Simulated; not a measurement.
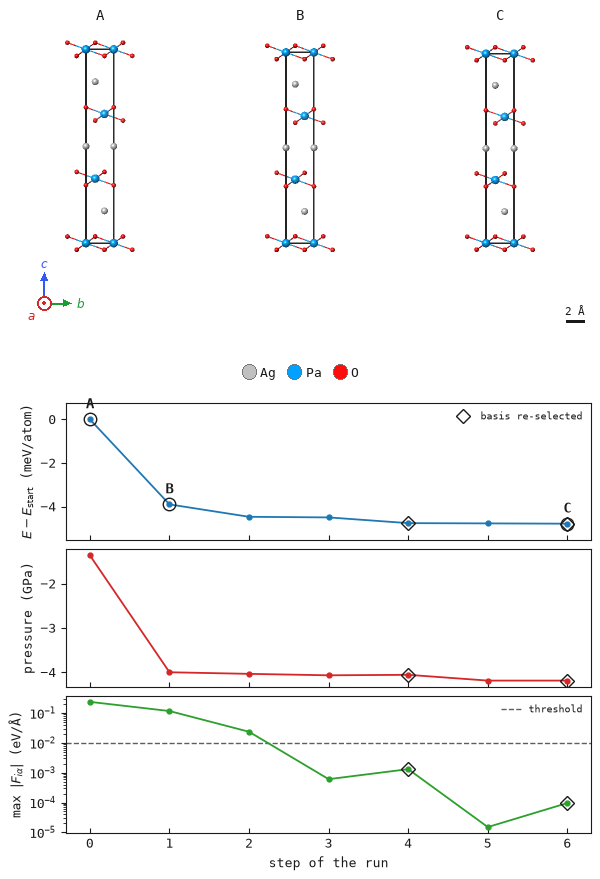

Frames of a relaxation of a crystal of PaAgO2 (built on the NaFeO2 type) (coarse preliminary run), marked on the history of the run. Style: ball-and-stick. Shown: the conventional cell (3 times the calculation's cell), along the a axis. Lengths and directions refer to the drawn axes.

Case: volume 20.762 Å^3/atom.

All numbers below come from DFT PBEsol, scalar-relativistic, plane waves, PAW. Settings: plane-wave cutoff 420 eV; k-point mesh 6 × 6 × 6; occupations gaussian; smearing width 0.05 eV; collinear spin; cell relaxed at fixed volume; force threshold 0.01 eV/Å; at most 40 steps.

What happens along the run?

Over 4 accepted moves (6 points after the start) the energy falls by 4.8 meV per atom. Largest force component: 0.24 eV/Å at the start, under 0.0001 eV/Å at the end. Pressure: −1.36 GPa at the start and −4.19 GPa at the end. The SCF was repeated twice at an unchanged geometry on a basis and grid sized afresh for the cell, which shifted the energy by 0.3 meV per atom at most. The largest moves relative to the cell, 0.007 Å, are those of O atoms. Pa and Ag stay in place. The drawn cell changes at constant volume: a = b 3.624 → 3.666 Å (+1.2 %), c 21.905 → 21.402 Å (−2.3 %). Some distances before and after: O–Pa 2.222 → 2.242 Å. The space group stays R-3m (No. 166). The program noted that the starting moments weren't kept. The run took of the order of 60 core-seconds on a shared host. From step 0 to 1: O atoms move most (0.03 Å), energy −3.9 meV per atom. From step 1 to 6: O atoms move most (0.02 Å), energy −0.9 meV per atom.
